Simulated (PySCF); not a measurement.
## Excited-state calculation of C$_{3}$H$_{6}$FNSi

System: C$_{3}$H$_{6}$FNSi.
Method: TDDFT BHandHLYP/def2-SVPD, vertical, gas phase, core orbitals frozen in the response (PySCF 2.14.0).

The geometry comes from this level: PBE0-D3(BJ)/def2-SVP.

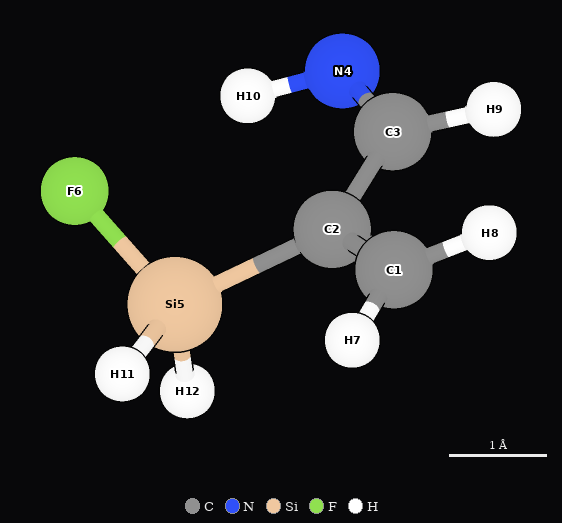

The input geometry (ball-and-stick view, seen at a tilt; atoms are numbered from 1 in the order of the input).

### Input
```
{"job": {"kind": "uv", "xc": "BHandHLYP", "basis": "def2-SVPD", "ip": true}, "charge": 0, "multiplicity": 1}
C     -0.003638     1.649889    -1.100255
C     -0.319216     0.570487    -0.362818
C     -1.714675     0.081846    -0.340293
N     -2.222876    -0.799406     0.420306
Si     1.037136    -0.343002     0.547837
F      0.520943    -0.682058     2.059647
H      1.010225     2.061403    -1.131112
H     -0.760186     2.170507    -1.700314
H     -2.385202     0.562172    -1.077306
H     -1.533055    -1.160715     1.089312
H      2.245498     0.520876     0.629264
H      1.348173    -1.649819    -0.094966
```

The first line tells a small driver script what to run in PySCF; the rest is the geometry in Å.

Machine: 1 CPU thread, shared host.

Command:
```bash
OMP_NUM_THREADS=1 python <driver script> task.json out
```

### The program's output
```
coarse grid: 10752 points
cycle   1  E = -561.4802712187  dE =  5.524e-01  |g| = 5.866e-01  |ddm| = 5.184e+00
cycle   2  E = -561.4643256663  dE =  1.595e-02  |g| = 7.132e-01  |ddm| = 2.447e+00
cycle   3  E = -561.5573214922  dE = -9.300e-02  |g| = 6.402e-02  |ddm| = 1.628e+00
cycle   4  E = -561.5581190279  dE = -7.975e-04  |g| = 4.107e-02  |ddm| = 1.645e-01
cycle   5  E = -561.5584962687  dE = -3.772e-04  |g| = 1.005e-02  |ddm| = 1.228e-01
cycle   6  E = -561.5585194080  dE = -2.314e-05  |g| = 2.686e-03  |ddm| = 2.260e-02
cycle   7  E = -561.5585211949  dE = -1.787e-06  |g| = 7.949e-04  |ddm| = 9.963e-03
final grid: 100384 points
cycle   8  E = -561.6085617618  dE = -1.084e-05  |g| = 1.987e-03  |ddm| = 5.608e-02
cycle   9  E = -561.6085621792  dE = -4.175e-07  |g| = 1.684e-03  |ddm| = 1.034e-02
cycle  10  E = -561.6085628706  dE = -6.914e-07  |g| = 2.379e-04  |ddm| = 2.635e-03
cycle  11  E = -561.6085628799  dE = -9.286e-09  |g| = 1.097e-04  |ddm| = 3.584e-04
cycle  12  E = -561.6085628825  dE = -2.627e-09  |g| = 2.736e-05  |ddm| = 5.192e-04
cycle  13  E = -561.6085628827  dE = -1.835e-10  |g| = 1.109e-05  |ddm| = 6.205e-05
```

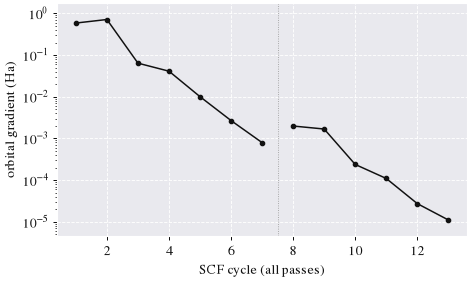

Convergence of the self-consistent field: orbital gradient against the SCF cycle. The dotted line marks the change from a coarse to the final integration grid. The first 7 cycles use a coarse grid, the final grid takes over at cycle 8, and the field converges after 13 cycles in all.

```
converged SCF energy = -561.6085628827

Static polarisability (au): isotropic 68.972, principal 49.072 69.844 88.000

Singlet excitations
state   eV       nm        f      main configurations
  1   4.8681    254.7   0.00385   H-1->L 0.80
  2   6.3426    195.5   0.48229   H->L 0.94
  3   6.6621    186.1   0.00224   H-2->L 0.74, H-1->L+1 0.08
  4   7.2382    171.3   0.06664   H->L+1 0.93
  5   7.2932    170.0   0.00117   H-1->L+1 0.56, H-2->L 0.17, H-1->L 0.09
  6   7.8338    158.3   0.01048   H->L+2 0.89
  7   7.9577    155.8   0.02355   H-3->L 0.79
  8   8.0573    153.9   0.01734   H-1->L+3 0.47, H-1->L+1 0.12, H-1->L+5 0.10
  9   8.1537    152.1   0.02254   H->L+3 0.80
 10   8.3064    149.3   0.02167   H-1->L+2 0.68, H-1->L+6 0.11

Triplet excitations (Tamm-Dancoff, eV): 3.4284 4.1087 5.0670 6.1728
Vertical ionisation energy (delta-SCF) = 9.8942 eV
```

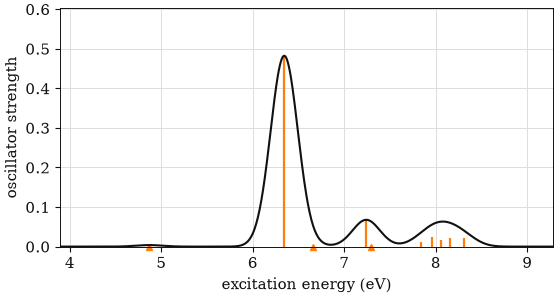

Computed excitations as sticks (degenerate states added up, dark ones marked on the axis), with a Gaussian envelope of 0.35 eV full width at half maximum, scaled to the tallest. Of the 10 states the lowest lies at 4.87 eV (f = 0.004); the strongest line is at 6.34 eV, or 195 nm (f = 0.482).

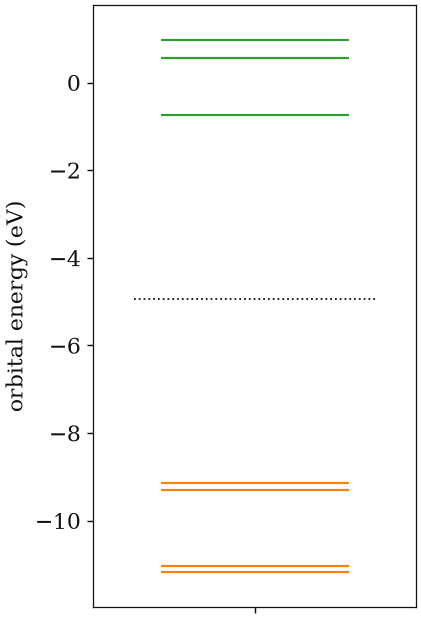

Orbital energies near the frontier; the dotted line parts filled from empty levels, and levels within 0.02 eV of each other stand side by side. Highest filled −9.13 eV, lowest empty −0.74 eV, 8.39 eV apart.

### Key numbers

```tsv
quantity	value
outcome	converged
total energy	−561.608563 hartree
HOMO	−9.13 eV
LUMO	−0.74 eV
dipole moment	3.86 D
mean polarisability	68.97 a.u.
vertical ionisation energy	9.89 eV
lowest singlet excitation	4.87 eV
wall time	1.9 min
peak memory	0.79 GiB
```

Hardware used: one thread of Arm Neoverse V1. The machine was shared with other jobs.
